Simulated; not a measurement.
Consider TiSe2 (1H sheet).

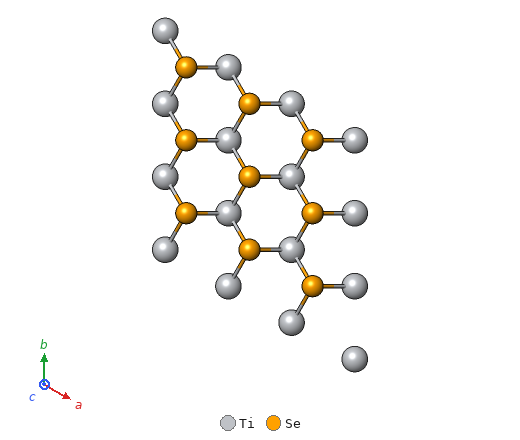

The structure (titanium light grey, selenium orange). Bonds to atoms that aren't drawn are left out. 3×3×1 cells are drawn. Some periodic images of atoms are drawn too.

The cell holds 3 atoms: 1 Ti and 2 Se. Its edges and angles: a = 3.493 Å, b = 3.493 Å, c = 30.368 Å, α = 90.0°, β = 90.0°, γ = 120.0°. Vacuum lies along c.

```xyz
3
Lattice="-3.0252 1.7466 0.0000 0.0000 -3.4932 0.0000 0.0000 0.0000 30.3681" Properties=species:S:1:pos:R:3
Ti    0.0000    0.0000    9.4778
Se   -1.0084   -1.7466   11.0966
Se   -1.0084   -1.7466    7.8591
```

The structure was relaxed with PBE. The structure was generated from a model, not taken from a measurement. The runs that relaxed it are not among those shown. The program's search for lower electronic states was switched off, so nothing shows that the state found is the lowest. PAW set soft_2, made with PBE.

A constrained-RPA run (non-magnetic PBE; Ti d + anion p, bands v6 to c5, 6×6×1 mesh, medium accuracy) builds 11 functions on bands 8.3 eV wide, with 12.0 electrons in the window. The bare on-site interaction is 16.6 eV and the bare J 0.57 eV.

Q: Estimate U, U′ and J.

On the Ti d shell, U = 8.98 eV (54 % of the bare value), U′ = 8.06 eV, J = 0.46 eV.

The parent state is non-magnetic and the interaction static (zero frequency); U depends on the window and the orbitals, so it belongs to this model alone. A window that holds the anion p bands defines a model with explicit ligands; its U belongs to that model and is not the U of DFT+U.

Measured cost: 8.3 min on 8 threads of Arm Neoverse V2, shared host (SCF and constrained RPA, PBE, TiSe2, 3 atoms, k-mesh 12×12×1, cutoff 420 eV, screening k-mesh 6×6×1).

[Paths, hosts, dates, memory and timing lines, banners, echoed tables and standing remarks are left out of the program output.]

[Logs are printed without paths, hosts, clocks, repeated set-up lines and the standing remarks that a program may print on its own settings, such as how far it seeks lower states.]

[Runs of the session that timed out or met a known fault of the program may be left out.]

[Hosts, paths, dates, database ids (printed as entryN), source tags and the programs' standing remarks are cut or masked in the printed files.]
